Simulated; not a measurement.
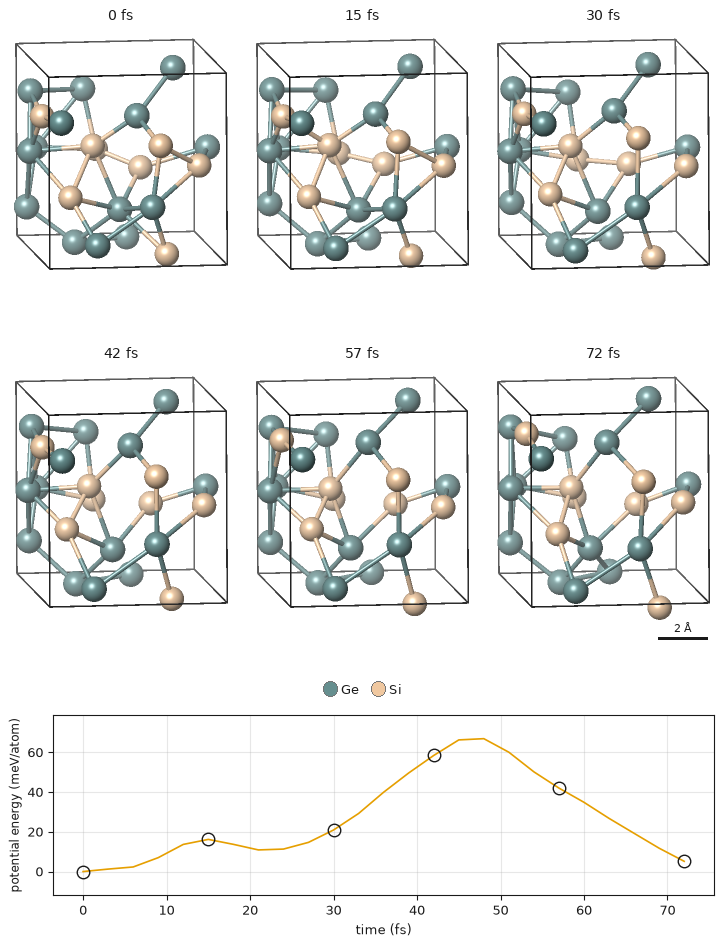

Molecular dynamics of an amorphous cell of composition Si8Ge13 (21 atoms in the cell), 72 fs long. Frames and the history of the run. A ball-and-stick model of the simulation cell, seen slightly off an axis. Bonds to atoms that aren't drawn are left out.

Computed with DFT PBE, scalar-relativistic, plane waves, PAW. Run with plane-wave cutoff 320 eV; k-point mesh 1 × 1 × 1; Fermi-Dirac smearing 0.259 eV; set temperature 3000 K; time step 3 fs.

Input
```yaml
crystal:
  lattice:
    - [7.560165, 0.189652, -0.066185]
    - [0.189652, 7.81616, 0.119619]
    - [-0.066185, 0.119619, 8.062796]
  atoms:
    - { symbol: Ge, position: [0.5660210633, 0.3858618788, 0.7195996753] }
    - { symbol: Ge, position: [0.4834890654, 0.4794297039, 0.2171790507] }
    - { symbol: Ge, position: [0.0850335158, 0.0851026473, 0.7442477484] }
    - { symbol: Ge, position: [0.0274296854, 0.7184206103, 0.8014378418] }
    - { symbol: Ge, position: [0.60009048, 0.1038185605, 0.2908584589] }
    - { symbol: Ge, position: [0.0932992253, 0.9344129705, 0.4695871859] }
    - { symbol: Ge, position: [0.7919340012, 0.5031474311, 0.9447459646] }
    - { symbol: Ge, position: [0.0175479515, 0.7972063082, 0.1848495667] }
    - { symbol: Ge, position: [0.5880271717, 0.8423497194, 0.0089903318] }
    - { symbol: Ge, position: [0.2900686712, 0.1044346635, 0.0971619481] }
    - { symbol: Ge, position: [0.9992920875, 0.5864872854, 0.5118576179] }
    - { symbol: Ge, position: [0.2723834129, 0.7166302046, 0.0086531438] }
    - { symbol: Ge, position: [0.3564019105, 0.9075021476, 0.7740969082] }
    - { symbol: Si, position: [0.3362522675, 0.4958978813, 0.5486217224] }
    - { symbol: Si, position: [0.0312742949, 0.384920774, 0.7283447967] }
    - { symbol: Si, position: [0.6485218019, 0.1084416233, 0.6095474182] }
    - { symbol: Si, position: [0.1764408203, 0.3146536148, 0.3125012882] }
    - { symbol: Si, position: [0.8885811035, 0.2378276681, 0.4792130703] }
    - { symbol: Si, position: [0.6982449304, 0.2081071759, 0.0268102913] }
    - { symbol: Si, position: [0.6346496018, 0.6586775772, 0.4017498317] }
    - { symbol: Si, position: [0.4178760414, 0.8451799628, 0.4695616375] }
  symmetry: { detect: false }
basis:
  ecutwfc: 320
  xc_grid: 1
kpoints:
  mp_grid: { grid: [1, 1, 1], shift: [0.25, 0.25, 0.25] }
hamiltonian:
  xc: pbe
scf:
  occupations: { method: fermi_dirac, width: 0.2585 }
  lower_state_search: "off"
  convergence: { dr2_threshold: 1.0e-05 }
output:
  forces: true
  stress: true
md:
  timestep: 3.0
  n_steps: 24
  ensemble: nvt_langevin
  friction: 0.03
  temperature: 3000.0
  initial_velocities: maxwell_boltzmann
  seed: 87721
```

Run as
```bash
dft run input.yaml --threads 2 --pin off --max-ram 5120MiB --backend cpu --events-out ev --progress --plain --runs-dir out
```

### What do the frames and curves show?

The mean temperature in the second half is 2616 K (standard deviation 397 K). The potential energy still changes at the end, so equilibrium isn't shown. The potential energy in the second half lies on average 40.8 meV per atom above the first frame. The mean pressure there is 0.7 GPa. Root-mean-square distances from the starting positions over the second half, with the common drift of all atoms taken out: Si 0.53 Å, Ge 0.34 Å. The run lasts only 72 fs, too short to tell vibration from diffusion.

Limits of the set-up: the cutoff lies below the recommended one; the periodic images lie only 7.6 Å apart, so the values are limited by the cell's size.

Cost: 51 s on 2 threads of Arm Neoverse V2, on a shared host, peak memory 0.54 GiB.
